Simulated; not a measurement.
```yaml
atoms:
  - { symbol: C, position_ang: [-1.6652, -0.1465, 0.2872] }
  - { symbol: F, position_ang: [0.4389, 1.2991, 1.2239] }
  - { symbol: F, position_ang: [2.2317, 0.5908, 0.0947] }
  - { symbol: Li, position_ang: [0.9668, -0.3689, 0.8799] }
  - { symbol: O, position_ang: [-0.8756, -1.0209, 0.3761] }
  - { symbol: O, position_ang: [-2.4886, 0.6617, 0.1782] }
  - { symbol: H, position_ang: [1.4503, 1.2393, 0.5904] }
```

Geometry: B3LYP/6-31G*.

Theory: isolated molecule in a Gaussian basis; Kohn-Sham density functional theory, functional PBE0.

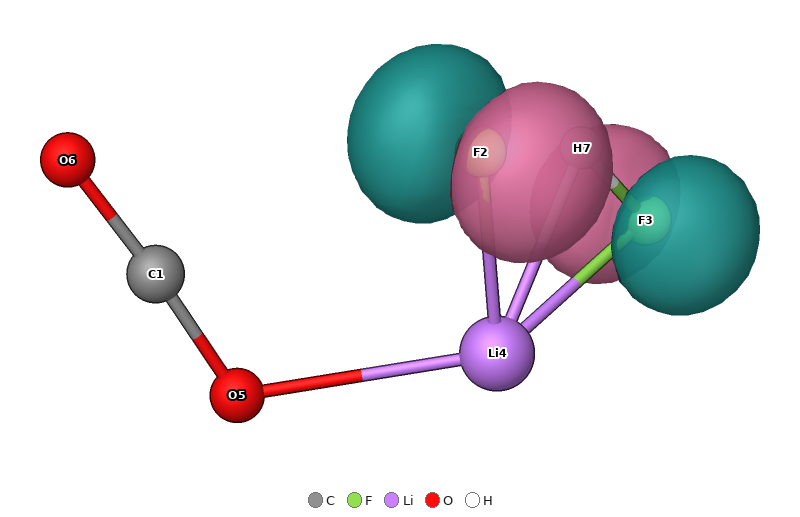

CHF₂LiO₂. The HOMO−1 at ±0.2 Å⁻³ᐟ² (teal and pink are the two phases), seen at a tilt.

### What is the character of this orbital?

By Hirshfeld shares it lies mainly on F2 (about 55 %) and F3 (about 35 %). Its energy is −10.02 eV.

Time and hardware: the run behind this (7 atoms in its input) took 11 s of wall time on one thread of AMD EPYC (Zen 3). The host was shared, so the time is rough. The program was a development build.
